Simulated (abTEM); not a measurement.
# Electron beams through CdS along [100]

CdS, hexagonal, space group P6₃mc (No. 186); a = 4.193 Å and c = 6.806 Å. A parallel beam of 200 keV electrons enters along [100]; the intensities behind ever thicker crystals come from a multislice simulation (abTEM), averaged over 3 snapshots of vibrating atoms. Each diffracted beam stands for itself alone; its equivalents by symmetry are as strong.

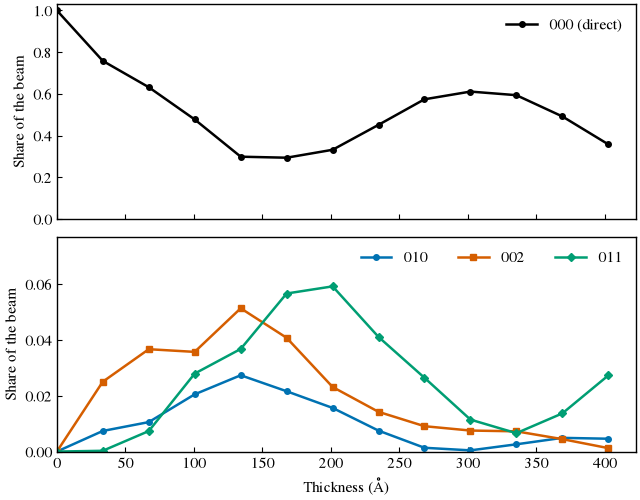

The direct beam falls to 29 % near 168 Å and is back at 61 % near 302 Å. This swing comes from repeated scattering: what leaves the direct beam returns to it further down. The strongest diffracted beam, 011, reaches 5.9 % at 201 Å. The potential includes the change by bonding. With free atoms instead, the largest difference among the thicknesses shown is on 000 at 235 Å: 50.7 instead of 45.1 %. The points lie 34 Å apart, so quicker swings would not show.

Cost of the run (abTEM, diffraction pattern, CdS): 51 s of wall time on 1 thread of Arm Neoverse V1, shared host.
